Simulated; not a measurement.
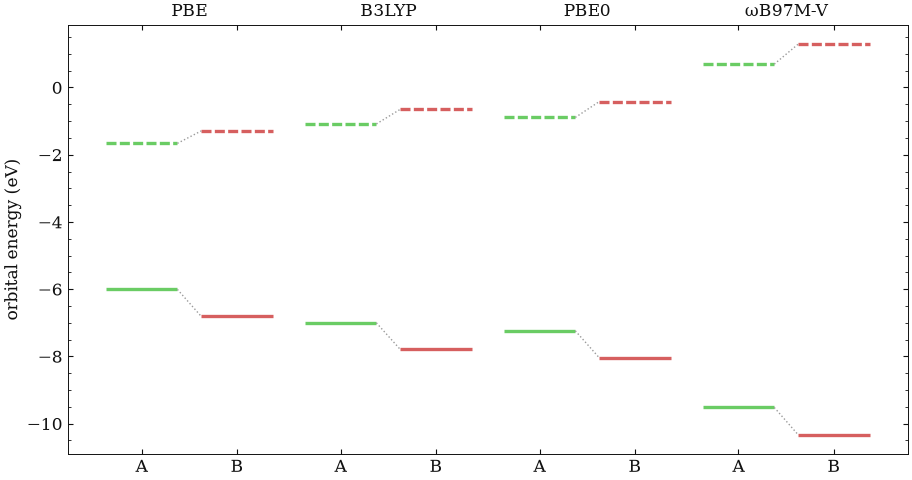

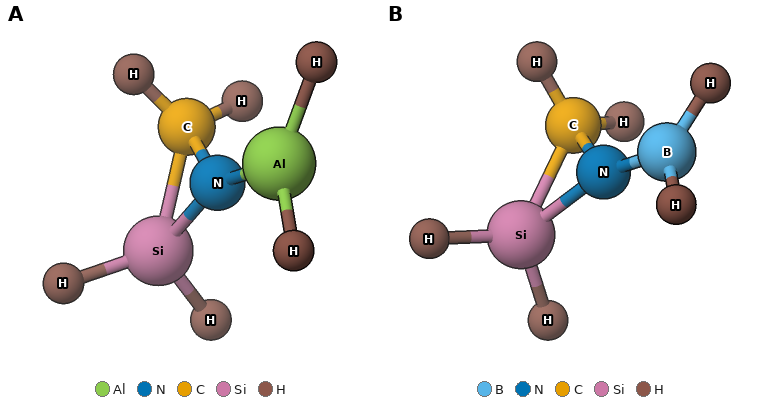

One change: A, CH₆AlNSi (SMILES [AlH2][N]1C[SiH2]1), becomes B, CH₆BNSi (SMILES BN1C[SiH2]1). AlH₂ on N is replaced by BH₂. HOMO (solid) and LUMO (dashed) computed in def2-TZVPP at PBE0-D4/def2-TZVP geometries, both minima by their frequencies, gas phase. Empty levels above zero depend strongly on the basis.

### What does the change do to HOMO and LUMO?

PBE: the HOMO falls by 0.81 eV, the LUMO rises by 0.37 eV, and the separation goes from 4.34 to 5.52 eV. B3LYP: the HOMO falls by 0.79 eV, the LUMO rises by 0.44 eV, and the separation goes from 5.92 to 7.14 eV. PBE0: the HOMO falls by 0.80 eV, the LUMO rises by 0.47 eV, and the separation goes from 6.35 to 7.62 eV. ωB97M-V: the HOMO falls by 0.81 eV, the LUMO rises by 0.59 eV, and the separation goes from 10.21 to 11.62 eV.

### Do the functionals agree on the effect?

They agree on the direction for both levels; the HOMO shift lies between −0.81 and −0.79 eV and the LUMO shift between 0.37 and 0.59 eV, while the separations themselves differ by up to 6.1 eV between functionals.
